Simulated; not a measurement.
# Layer-resolved density of states of K/Pd(111)

The density of states of K/Pd(111), projected onto the atoms of each layer (PBE, 6 × 6 k-points in the plane). Symbols along the top name the layers, the dashed line is the Fermi level. The brightest or darkest 1 % of values share one colour.

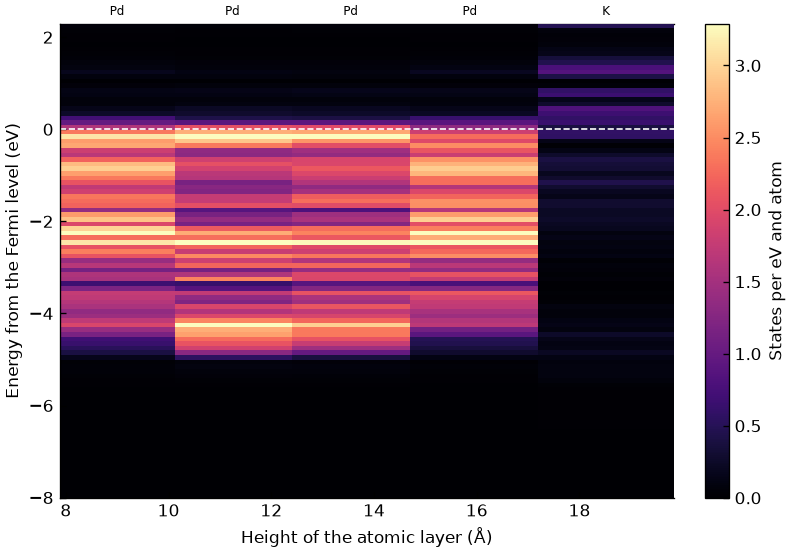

The filled K states in this window gather around −0.9 eV: 44 % of them lie within 0.75 eV of it. Within 1 eV of the Fermi level the Pd layer at 9.0 Å has the most states, 1.45 per eV and atom, and the K layer at 18.5 Å (one atom a cell, where full layers have four) the fewest, 0.39. There is one K atom to 26.2 Å² of surface. K sits on the upper face alone, in fcc hollows; whether it would rather sit elsewhere isn't told here. The lower face is bare. Only some of the empty bands were computed, so the map stops below the last of them and may lack states near its top.

Run time: 2.6 min on 4 threads of Arm Neoverse V2, shared host (relaxation of atoms and DOS, PBE, KPd16, 17 atoms, k-mesh 6×6×1, cutoff 420 eV).
